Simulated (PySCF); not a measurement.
C₂H₉N₂OSi: geometry relaxation (part 1 of 2)

- system: C₂H₉N₂OSi, multiplicity 2
- method: PBE0-D3(BJ)/def2-SVP geometry optimisation, gas phase (PySCF 2.14.0)

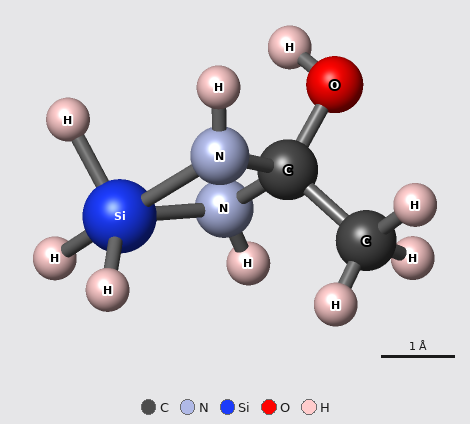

The structure as given in the input (ball-and-stick view, seen on its broad side).

Input file:
```
{"job": {"xc": "PBE0", "basis": "def2-SVP", "d3": "d3bj", "grid": 2, "kind": "geom", "shake": 0.01}, "charge": 0, "multiplicity": 2}
C     -0.544358    -0.078778     0.358535
N      0.609842    -0.859207     0.288204
Si     1.689461     0.383585    -0.368434
C     -1.613869    -0.455501    -0.657219
O     -1.151655    -0.074450     1.614651
N      0.012271     1.197398    -0.026980
H      0.526470    -1.781281    -0.097095
H      2.909103    -0.546232    -0.409546
H      1.650862     0.814444    -1.740676
H      2.244671     1.191483     0.772428
H     -1.253540    -0.385833    -1.649933
H     -1.951737    -1.476568    -0.434158
H     -2.523690     0.220505    -0.551853
H     -0.455163    -0.106666     2.283994
H     -0.159592     1.931732     0.632752
```

The first line tells a small driver script what to run in PySCF; the rest is the geometry in Å.

Machine: 1 CPU thread, shared host.

Launched with:
```bash
OMP_NUM_THREADS=1 python <driver script> task.json out
```

What the program printed:
```
step   0  E = -555.06434243  max force = 0.037315
step   1  E = -555.08437857  max force = 0.017605
step   2  E = -555.08641802  max force = 0.013598
step   3  E = -555.09015778  max force = 0.014100
step   4  E = -555.09399863  max force = 0.016654
step   5  E = -555.09730464  max force = 0.012182
step   6  E = -555.09852890  max force = 0.005847
step   7  E = -555.09913261  max force = 0.002856
step   8  E = -555.09947310  max force = 0.005363
step   9  E = -555.09979826  max force = 0.005111
step  10  E = -555.10004250  max force = 0.002955
step  11  E = -555.10023754  max force = 0.002360
step  12  E = -555.10038963  max force = 0.003603
step  13  E = -555.10049769  max force = 0.002782
step  14  E = -555.10055357  max force = 0.000863
step  15  E = -555.10057177  max force = 0.000674
step  16  E = -555.10057842  max force = 0.000806
step  17  E = -555.10058503  max force = 0.000863
step  18  E = -555.10059229  max force = 0.000997
step  19  E = -555.10059721  max force = 0.000978
step  20  E = -555.10059958  max force = 0.000959
step  21  E = -555.10060075  max force = 0.000863
step  22  E = -555.10060213  max force = 0.000712
step  23  E = -555.10060378  max force = 0.000711
step  24  E = -555.10060649  max force = 0.000844
step  25  E = -555.10060980  max force = 0.000461
step  26  E = -555.10061067  max force = 0.000127
optimisation converged
```

Trajectory as extended XYZ (Å, eV, eV/Å), 27 frames, from step=0 to step=26:
```
15
Properties=species:S:1:pos:R:3:forces:R:3 step=0 energy=-15104.07009
C    -0.5444   -0.0788    0.3585   -1.5788   0.1802   0.3880
N     0.6098   -0.8592    0.2882    0.7722  -0.1251   0.0792
Si    1.6895    0.3836   -0.3684    1.8965  -1.6401   0.0837
C    -1.6139   -0.4555   -0.6572   -1.9188   0.6999   1.4485
O    -1.1517   -0.0745    1.6146   -0.3076   0.1280   0.2038
N     0.0123    1.1974   -0.0270   -0.7286   0.2568   0.0248
H     0.5265   -1.7813   -0.0971   -0.0433  -0.5562  -0.1253
H     2.9091   -0.5462   -0.4096    0.3013   0.1195  -0.0206
H     1.6509    0.8144   -1.7407    0.2825   0.4631  -1.1392
H     2.2447    1.1915    0.7724   -0.0387   0.5618   0.0804
H    -1.2535   -0.3858   -1.6499    0.5852   0.0546  -1.3841
H    -1.9517   -1.4766   -0.4342    0.0474  -0.1037  -0.0159
H    -2.5237    0.2205   -0.5518    0.9803  -0.6543  -0.0865
H    -0.4552   -0.1067    2.2840    0.0777  -0.1365  -0.1753
H    -0.1596    1.9317    0.6328   -0.3273   0.7520   0.6386
15
Properties=species:S:1:pos:R:3:forces:R:3 step=1 energy=-15104.61530
C    -0.5886   -0.0689    0.3779   -0.2657  -0.0300  -0.0730
N     0.6053   -0.8558    0.2485    0.1046   0.0583  -0.2178
Si    1.8014    0.2920   -0.4100    0.9053  -0.3393   0.4647
C    -1.6973   -0.4186   -0.6175    0.4120  -0.2754  -0.0109
O    -1.1582   -0.1117    1.6511    0.0900   0.0330   0.0196
N    -0.0301    1.2157    0.0085   -0.4617   0.4419   0.0433
H     0.5042   -1.7923   -0.1322   -0.0483  -0.0285   0.1217
H     3.0514   -0.5627   -0.3777    0.0169  -0.1285  -0.0473
H     1.8035    0.7875   -1.8069   -0.1122   0.1019  -0.2075
H     2.2168    1.3070    0.6546   -0.1169  -0.0186  -0.2020
H    -1.3302   -0.3326   -1.6486   -0.0103  -0.0042   0.0077
H    -2.0126   -1.4539   -0.4171   -0.0050   0.0135  -0.0159
H    -2.5530    0.2345   -0.4785   -0.3592   0.2820   0.0659
H    -0.4236   -0.2248    2.2677    0.0156  -0.0816   0.0032
H    -0.2011    1.9584    0.6944   -0.1650  -0.0246   0.0482
15
Properties=species:S:1:pos:R:3:forces:R:3 step=2 energy=-15104.67079
C    -0.5877   -0.0627    0.3713   -0.0571  -0.0425  -0.0505
N     0.6109   -0.8478    0.2441    0.0422   0.1522  -0.1534
Si    1.8326    0.2866   -0.3898    0.6992  -0.4750   0.0370
C    -1.6993   -0.4122   -0.6178   -0.0148   0.0419   0.0308
O    -1.1421   -0.1173    1.6502    0.0176   0.0749   0.0709
N    -0.0385    1.2268    0.0001   -0.5044   0.4010   0.1470
H     0.5021   -1.7901   -0.1190    0.0248  -0.0167   0.0947
H     3.0812   -0.5801   -0.3510   -0.0845  -0.0191  -0.0620
H     1.7693    0.7577   -1.8062    0.0556   0.0332   0.0067
H     2.2212    1.3304    0.6400   -0.0584   0.0041  -0.1149
H    -1.3397   -0.3205   -1.6508   -0.0097   0.0064  -0.0026
H    -2.0126   -1.4486   -0.4220   -0.0175   0.0034  -0.0010
H    -2.5674    0.2487   -0.4677    0.0744  -0.0601  -0.0108
H    -0.4023   -0.2662    2.2535   -0.0014  -0.0594  -0.0317
H    -0.2399    1.9690    0.6795   -0.1660  -0.0443   0.0398
15
Properties=species:S:1:pos:R:3:forces:R:3 step=3 energy=-15104.77256
C    -0.5948   -0.0390    0.3593    0.4383  -0.0615  -0.0104
N     0.6221   -0.8078    0.2298   -0.1865   0.2884  -0.1442
Si    1.9023    0.2712   -0.3725    0.3923  -0.7250  -0.4974
C    -1.7120   -0.4024   -0.6103   -0.4810   0.3155   0.0512
O    -1.1068   -0.1210    1.6550   -0.1197   0.0832   0.1340
N    -0.0887    1.2687   -0.0081   -0.5292   0.3544   0.1914
H     0.5019   -1.7693   -0.0702    0.1519  -0.0429   0.0298
H     3.1176   -0.6410   -0.3106   -0.1333   0.0869  -0.0316
H     1.8349    0.7154   -1.8155    0.0427  -0.0095   0.3161
H     2.2358    1.3611    0.5859    0.0827   0.1371   0.1205
H    -1.3786   -0.2916   -1.6499    0.0019   0.0105  -0.0122
H    -2.0110   -1.4440   -0.4237   -0.0152  -0.0160   0.0179
H    -2.5997    0.2529   -0.4319    0.4727  -0.3664  -0.1026
H    -0.3541   -0.3661    2.2093   -0.0239   0.0107  -0.0365
H    -0.3810    1.9868    0.6679   -0.0937  -0.0654  -0.0260
15
Properties=species:S:1:pos:R:3:forces:R:3 step=4 energy=-15104.87707
C    -0.5980    0.0014    0.3499    0.7365  -0.0234  -0.0497
N     0.6362   -0.7477    0.2074   -0.4434   0.2708   0.0610
Si    1.9924    0.2344   -0.3534   -0.0335  -0.6837  -0.8564
C    -1.7140   -0.3975   -0.6022   -0.5700   0.2583   0.0096
O    -1.0751   -0.1031    1.6627   -0.1427   0.0046   0.0913
N    -0.1674    1.3344   -0.0093   -0.4000   0.3057   0.3085
H     0.5100   -1.7273   -0.0198    0.2128  -0.0516  -0.0067
H     3.1394   -0.7486   -0.3077   -0.0639   0.1287  -0.0069
H     1.8525    0.6942   -1.7884    0.2004  -0.0410   0.3147
H     2.3288    1.3604    0.5365    0.1166   0.1832   0.2805
H    -1.4084   -0.2666   -1.6478    0.0233  -0.0027  -0.0106
H    -1.9845   -1.4478   -0.4201    0.0155  -0.0266   0.0229
H    -2.6180    0.2264   -0.4026    0.4358  -0.3186  -0.1058
H    -0.3234   -0.4491    2.1607   -0.0256   0.0835   0.0275
H    -0.5826    2.0103    0.6484   -0.0619  -0.0873  -0.0800
15
Properties=species:S:1:pos:R:3:forces:R:3 step=5 energy=-15104.96703
C    -0.6060    0.0561    0.3446    0.6240  -0.0557   0.0561
N     0.6382   -0.6729    0.1718   -0.4503   0.2966   0.0432
Si    2.0652    0.1823   -0.3738   -0.0464  -0.1644  -0.6264
C    -1.7173   -0.4033   -0.5889   -0.5621   0.2489   0.0429
O    -1.0514   -0.0747    1.6754   -0.1021  -0.1326  -0.0134
N    -0.2808    1.4228    0.0198   -0.0693   0.0439   0.1227
H     0.5308   -1.6700    0.0263    0.0586  -0.0252  -0.0354
H     3.1161   -0.8888   -0.3553    0.0319   0.0861   0.0636
H     2.0130    0.7247   -1.7800   -0.0164  -0.1302   0.1740
H     2.4332    1.3104    0.5059    0.1325   0.0645   0.2912
H    -1.4412   -0.2531   -1.6403    0.0307  -0.0062  -0.0071
H    -1.9291   -1.4675   -0.4061    0.0425  -0.0115   0.0193
H    -2.6491    0.1656   -0.3698    0.3685  -0.2375  -0.1033
H    -0.3071   -0.4843    2.1332   -0.0144   0.1281   0.0638
H    -0.8265    2.0266    0.6517   -0.0277  -0.1047  -0.0911
15
Properties=species:S:1:pos:R:3:forces:R:3 step=6 energy=-15105.00035
C    -0.6058    0.0692    0.3465    0.3007  -0.1011   0.0306
N     0.6315   -0.6493    0.1574   -0.1313   0.0898   0.0861
Si    2.0805    0.1680   -0.3866   -0.0684   0.1004  -0.2133
C    -1.7149   -0.4062   -0.5891   -0.1517   0.0512   0.0005
O    -1.0619   -0.0714    1.6765   -0.0852  -0.1445  -0.0544
N    -0.3076    1.4399    0.0361    0.0611   0.0966   0.0261
H     0.5338   -1.6479    0.0123   -0.0192  -0.0023   0.0081
H     3.1088   -0.9206   -0.3901    0.0258   0.0248   0.0409
H     2.0126    0.7319   -1.7729    0.0119  -0.0498   0.0313
H     2.4970    1.2703    0.5302    0.0348  -0.1072   0.0645
H    -1.4364   -0.2521   -1.6397    0.0229  -0.0092   0.0040
H    -1.8995   -1.4753   -0.4043    0.0284  -0.0046   0.0038
H    -2.6478    0.1353   -0.3755    0.0035  -0.0033  -0.0050
H    -0.3127   -0.4383    2.1599    0.0353   0.0995   0.0208
H    -0.8895    2.0204    0.6534   -0.0687  -0.0404  -0.0440
15
Properties=species:S:1:pos:R:3:forces:R:3 step=7 energy=-15105.01678
C    -0.6038    0.0704    0.3469   -0.1007  -0.0106  -0.0041
N     0.6271   -0.6377    0.1484    0.0618  -0.0324  -0.0045
Si    2.0821    0.1667   -0.4003    0.0695   0.0469   0.1074
C    -1.7179   -0.4099   -0.5881    0.1164  -0.0353  -0.0132
O    -1.0717   -0.0866    1.6721   -0.0365  -0.1197  -0.0581
N    -0.3260    1.4466    0.0448    0.1469   0.0680   0.0159
H     0.5252   -1.6357    0.0005    0.0068   0.0064   0.0296
H     3.0991   -0.9310   -0.4152    0.0076  -0.0352   0.0017
H     2.0429    0.7519   -1.7705   -0.0590   0.0258  -0.0621
H     2.5427    1.2165    0.5620   -0.0447  -0.0624  -0.0415
H    -1.4365   -0.2516   -1.6375   -0.0045  -0.0061   0.0012
H    -1.8804   -1.4828   -0.4041   -0.0052   0.0014  -0.0080
H    -2.6540    0.1155   -0.3741   -0.1241   0.0794   0.0377
H    -0.3033   -0.3681    2.1815    0.0540   0.0718   0.0213
H    -0.9374    2.0094    0.6478   -0.0882   0.0020  -0.0232
15
Properties=species:S:1:pos:R:3:forces:R:3 step=8 energy=-15105.02604
C    -0.6005    0.0694    0.3465   -0.2758   0.0312  -0.0161
N     0.6308   -0.6301    0.1442    0.1441  -0.1165  -0.0254
Si    2.0945    0.1580   -0.4018   -0.0304   0.0312   0.1499
C    -1.7164   -0.4088   -0.5913    0.1908  -0.0520   0.0064
O    -1.0759   -0.1074    1.6671    0.0103  -0.0920  -0.0530
N    -0.3378    1.4516    0.0577    0.1931   0.0628   0.0246
H     0.5335   -1.6292    0.0012   -0.0207  -0.0005   0.0532
H     3.1011   -0.9486   -0.4332   -0.0063  -0.0385  -0.0293
H     2.0243    0.7609   -1.7609    0.0125   0.0535  -0.0808
H     2.5713    1.1774    0.5811   -0.0181   0.0124  -0.0534
H    -1.4356   -0.2416   -1.6395   -0.0127   0.0000   0.0025
H    -1.8688   -1.4847   -0.4157   -0.0193   0.0058  -0.0105
H    -2.6555    0.1087   -0.3711   -0.1187   0.0755   0.0371
H    -0.2927   -0.3035    2.1945    0.0325   0.0511   0.0197
H    -0.9844    2.0019    0.6355   -0.0812  -0.0241  -0.0249
15
Properties=species:S:1:pos:R:3:forces:R:3 step=9 energy=-15105.03489
C    -0.5987    0.0599    0.3476   -0.2628   0.0408  -0.0183
N     0.6372   -0.6321    0.1432    0.1106  -0.0677  -0.0983
Si    2.1020    0.1543   -0.4055   -0.0665  -0.0402   0.1401
C    -1.7149   -0.4078   -0.5946    0.1121  -0.0118   0.0350
O    -1.0798   -0.1429    1.6616    0.0459  -0.0061  -0.0429
N    -0.3420    1.4487    0.0755    0.1843   0.0114   0.0746
H     0.5392   -1.6325    0.0120    0.0096  -0.0063   0.0606
H     3.1007   -0.9608   -0.4556   -0.0238  -0.0158  -0.0440
H     2.0249    0.7774   -1.7585    0.0185   0.0377  -0.0225
H     2.5946    1.1480    0.5935   -0.0088   0.0592  -0.0581
H    -1.4362   -0.2270   -1.6409   -0.0109   0.0048   0.0028
H    -1.8674   -1.4860   -0.4343   -0.0206   0.0044  -0.0058
H    -2.6556    0.1095   -0.3634   -0.0198   0.0102   0.0029
H    -0.2902   -0.2212    2.2114   -0.0059   0.0113   0.0068
H    -1.0259    1.9861    0.6224   -0.0620  -0.0318  -0.0331
15
Properties=species:S:1:pos:R:3:forces:R:3 step=10 energy=-15105.04154
C    -0.5988    0.0520    0.3510   -0.0913  -0.0026  -0.0159
N     0.6439   -0.6357    0.1461    0.0156   0.0144  -0.1035
Si    2.1076    0.1485   -0.4078   -0.1253  -0.0401   0.0447
C    -1.7092   -0.4046   -0.5985   -0.0122   0.0257   0.0284
O    -1.0854   -0.1707    1.6577    0.0400   0.0462  -0.0053
N    -0.3389    1.4455    0.1015    0.1519  -0.0103   0.0862
H     0.5507   -1.6388    0.0356    0.0127  -0.0089   0.0587
H     3.0962   -0.9749   -0.4803   -0.0167   0.0061  -0.0298
H     2.0175    0.7856   -1.7575    0.0235   0.0034   0.0249
H     2.6125    1.1401    0.5842    0.0187   0.0610  -0.0200
H    -1.4291   -0.2099   -1.6417   -0.0017   0.0025  -0.0023
H    -1.8675   -1.4841   -0.4550   -0.0046   0.0012   0.0002
H    -2.6515    0.1133   -0.3618    0.0501  -0.0343  -0.0228
H    -0.3041   -0.1658    2.2256   -0.0196  -0.0242  -0.0014
H    -1.0562    1.9731    0.6154   -0.0410  -0.0401  -0.0421
15
Properties=species:S:1:pos:R:3:forces:R:3 step=11 energy=-15105.04684
C    -0.6002    0.0458    0.3567    0.1037  -0.0369  -0.0122
N     0.6474   -0.6400    0.1535   -0.0718   0.0644  -0.0723
Si    2.1060    0.1447   -0.4098   -0.1213  -0.0077  -0.0385
C    -1.7013   -0.3992   -0.6041   -0.0922   0.0388   0.0102
O    -1.0935   -0.1892    1.6565   -0.0062   0.0610   0.0233
N    -0.3279    1.4416    0.1302    0.0906  -0.0156   0.0789
H     0.5595   -1.6460    0.0690    0.0216  -0.0091   0.0462
H     3.0865   -0.9842   -0.5034   -0.0012   0.0174  -0.0034
H     2.0044    0.7858   -1.7591    0.0083  -0.0198   0.0413
H     2.6279    1.1472    0.5626    0.0221   0.0185   0.0114
H    -1.4138   -0.1940   -1.6433    0.0085  -0.0010  -0.0029
H    -1.8665   -1.4793   -0.4750    0.0097  -0.0034   0.0035
H    -2.6449    0.1191   -0.3704    0.0640  -0.0417  -0.0259
H    -0.3242   -0.1418    2.2388   -0.0092  -0.0388  -0.0141
H    -1.0715    1.9634    0.6121   -0.0267  -0.0260  -0.0455
15
Properties=species:S:1:pos:R:3:forces:R:3 step=12 energy=-15105.05098
C    -0.6007    0.0429    0.3635    0.1853  -0.0502  -0.0211
N     0.6481   -0.6430    0.1638   -0.0995   0.0610  -0.0168
Si    2.0996    0.1416   -0.4121   -0.0744   0.0393  -0.0822
C    -1.6922   -0.3915   -0.6103   -0.0941   0.0252  -0.0143
O    -1.1044   -0.1985    1.6567   -0.0343   0.0428   0.0380
N    -0.3142    1.4393    0.1587    0.0338  -0.0149   0.0546
H     0.5687   -1.6517    0.1085    0.0107  -0.0033   0.0294
H     3.0741   -0.9904   -0.5243    0.0134   0.0154   0.0178
H     1.9828    0.7804   -1.7611   -0.0078  -0.0233   0.0277
H     2.6419    1.1553    0.5386    0.0163  -0.0255   0.0300
H    -1.3922   -0.1798   -1.6447    0.0097  -0.0040  -0.0032
H    -1.8620   -1.4722   -0.4922    0.0149  -0.0039   0.0027
H    -2.6371    0.1263   -0.3857    0.0347  -0.0204  -0.0115
H    -0.3433   -0.1425    2.2487    0.0070  -0.0342  -0.0094
H    -1.0811    1.9575    0.6064   -0.0156  -0.0040  -0.0416
15
Properties=species:S:1:pos:R:3:forces:R:3 step=13 energy=-15105.05392
C    -0.5994    0.0421    0.3691    0.1430  -0.0333  -0.0304
N     0.6473   -0.6448    0.1746   -0.0680   0.0182   0.0262
Si    2.0917    0.1401   -0.4143   -0.0162   0.0571  -0.0725
C    -1.6842   -0.3835   -0.6164   -0.0348  -0.0024  -0.0177
O    -1.1139   -0.2007    1.6577   -0.0368   0.0203   0.0325
N    -0.3013    1.4382    0.1793   -0.0120  -0.0155   0.0343
H     0.5741   -1.6550    0.1465    0.0056   0.0009   0.0083
H     3.0643   -0.9918   -0.5391    0.0175   0.0058   0.0221
H     1.9577    0.7745   -1.7622   -0.0152  -0.0107   0.0035
H     2.6536    1.1571    0.5230    0.0034  -0.0453   0.0283
H    -1.3717   -0.1693   -1.6467    0.0053  -0.0034  -0.0012
H    -1.8564   -1.4645   -0.5047    0.0089  -0.0024  -0.0008
H    -2.6294    0.1346   -0.4012   -0.0089   0.0072   0.0057
H    -0.3563   -0.1573    2.2549    0.0128  -0.0189  -0.0065
H    -1.0881    1.9539    0.5938   -0.0047   0.0224  -0.0321
```

Run time: the PBE0-D3(BJ)/def2-SVP geometry optimisation behind this (15 atoms in its input) took 9.2 min of wall time on one thread of Arm Neoverse V1, with a peak memory of 0.76 GiB. The machine was shared, so the time is rough.
